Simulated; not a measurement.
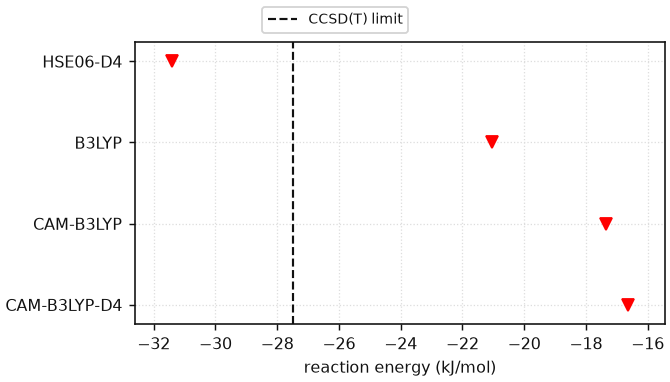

Electronic reaction energy of CH₄AlBrO₂ (C[O][Al]([OH])[Br]) + HBr (Br) → AlHOBr₂ ([OH][Al]([Br])[Br]) + CH₄O (CO) (SMILES in brackets) at several levels (functionals in def2-TZVPP unless a basis is named), isolated molecules at PBE0-D4 triple-zeta geometries, minima by their frequencies, no zero-point or thermal terms. The line is frozen-core CCSD(T) at the basis limit (MP2 extrapolated from triple and quadruple zeta, plus CCSD(T) less MP2 in a smaller set). No dispersion term is added to B3LYP and CAM-B3LYP. The limit lies 5.4 kJ/mol from CCSD(T)/def2-TZVPP, so the line itself is uncertain by a part of that.

What range do the values span, the line included?

Answer. From −31.4 kJ/mol (HSE06-D4) to −16.6 kJ/mol (CAM-B3LYP-D4).

What do zero-point energy and temperature add?

Answer. Zero-point change 11.1 kJ/mol; at 298.15 K and 1 bar the CCSD(T) limit plus thermal terms gives an enthalpy of reaction of −18.7 and a free energy of −21.9 kJ/mol (harmonic PBE0-D4 modes, ideal gas).

Known limits of this run: no scalar relativity up to krypton; outer-core shells are correlated without core-valence functions, which makes the correlated values less sure; one conformer of each flexible molecule.
